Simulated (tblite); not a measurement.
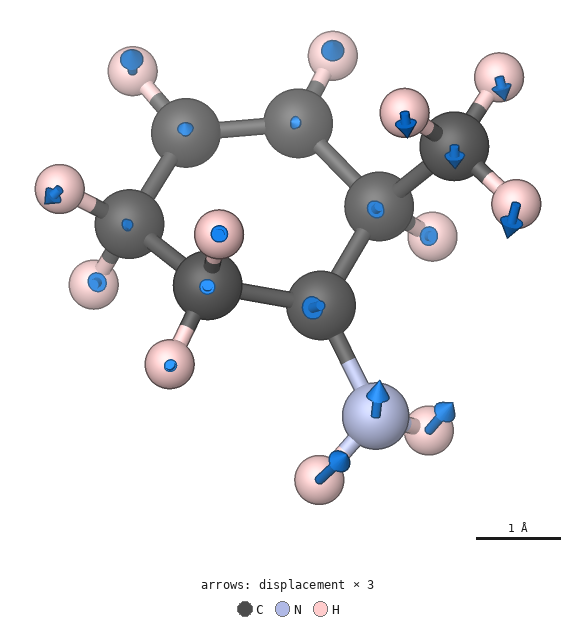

A relaxation of C7H12N (multiplicity 2). The starting structure is drawn; blue arrows show the displacements, 3 times their true length. The two geometries are superimposed by the best rigid fit.

Style: ball-and-stick. Shown at a tilt.

All numbers below come from GFN2-xTB geometry optimisation, gas phase (tblite). 

Q: What did the optimiser do to the structure, and how much energy did it gain?

A: Over 73 geometry steps the energy falls by 21.3 kJ/mol. An H atom moves most after the best rigid fit: 0.29 Å. Largest moves by element: H 0.29 Å, N 0.17 Å, C 0.16 Å. Some distances before and after: C–N 1.476 → 1.404 Å, C–C 1.351 → 1.323 Å, C–C 1.507 → 1.485 Å, C–C 1.519 → 1.502 Å. Among the angles between lasting bonds that change: H–N–H 107.8° → 111.7°, C–C–N 121.3° → 118.1°, C–C–H 108.2° → 111.2°. Cost: 0.81 s on 1 thread of Intel(R) Xeon(R) Platinum 8488C, with other jobs on the host.
